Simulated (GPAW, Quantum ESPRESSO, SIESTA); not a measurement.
# In-plane stress of bcc Ta under biaxial strain, QE, PBE

Calculated with Quantum ESPRESSO 7.5: PBE; plane waves, GBRV 1.5 ultrasoft, 45/270 Ry; k-mesh 9×9×9. The first two cell vectors are strained alike from typed lattice constants; the third vector's length and the atoms are relaxed.

```
in-plane strain (%)  in-plane stress (GPa, compression positive)
                 -4                                         10.1
                 -3                                        7.243
                 -2                                        4.483
                 -1                                            ?
                  0                                         -0.5
                 +1                                       -2.462
                 +2                                        -4.22
                 +3                                       -5.518
                 +4                                       -6.546
```

Task: Fit a second-order form in the logarithmic strain to the rows given and interpolate to the withheld row.

Worked fit:

With u = ln[(1 + ε)/(1 + ε0)], counted from the row at ε0 = +0 % where y0 = -0.5, a second-order form y = y0 + a u + b u² makes v = (y − y0)/u a line in u.

| u | v |
| --- | --- |
| -0.0408220 | -259.664 |
| -0.0304592 | -254.209 |
| -0.0202027 | -246.650 |
| 0.00995033 | -197.179 |
| 0.0198026 | -187.854 |
| 0.0295588 | -169.763 |
| 0.0392207 | -154.153 |

With n = 7: mean u = 0.00100694, mean v = -209.925, Σ(u − ū)² = 0.0058984, Σ(u − ū)(v − v̄) = 8.0597. Slope b = 8.0597 / 0.0058984 = 1366.4; intercept a = v̄ − b ū = -211.30.

At the withheld row u = -0.01005, v = a + b u = -225.0, and y = y0 + u v.

Prediction at -1: 1.762 GPa. The run gave 1.829 GPa, so the fit is low by 0.067 GPa (3.7 % of the value).

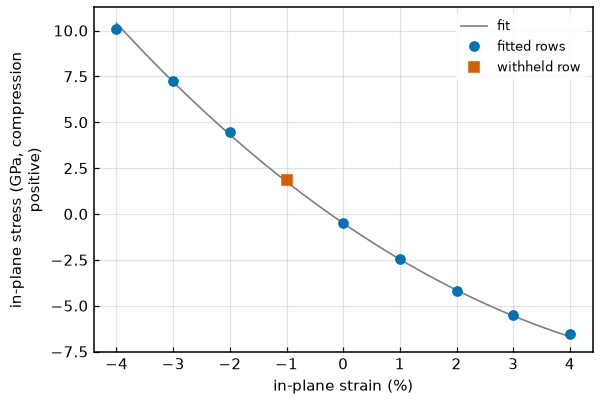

The fit, the rows that it rests on and the withheld row.

The first-order term gives a biaxial modulus of 211 GPa at ε0. The second-order term makes up 6.1 % of v at the withheld row. Among the rows given, the largest miss of the fit is at -4, by 0.30 GPa (1.8 % of the range of the table).

Limits: The nuclei are static. The DFT runs use Fermi–Dirac occupations of width 0.1 eV, and energies are free energies. The rows don't follow a smooth parabola (r.m.s. departure 0.7 % of their range), so v is no line in u and the first-order term is poorly fixed; a kink, the k-mesh or scatter of the relaxations can each do this.

Wall times in the study that this comes from, which may hold more runs than are used here (Quantum ESPRESSO's pw.x, PBE, Ta, 2 atoms, k-mesh 9×9×9), all on 2 MPI ranks of Arm Neoverse V1, shared host:

| run | runs | wall time |
| --- | --- | --- |
| cell relaxation | 9 | 44 s to 3.4 min each |
| SCF | 9 | 11 to 17 s each |

[Logs are printed without paths, hosts, clocks, repeated set-up lines and the standing remarks that a program may print on its own settings, such as how far it seeks lower states.]

[Hosts, paths, dates, database ids (printed as entryN), source tags and the programs' standing remarks are cut or masked in the printed files.]
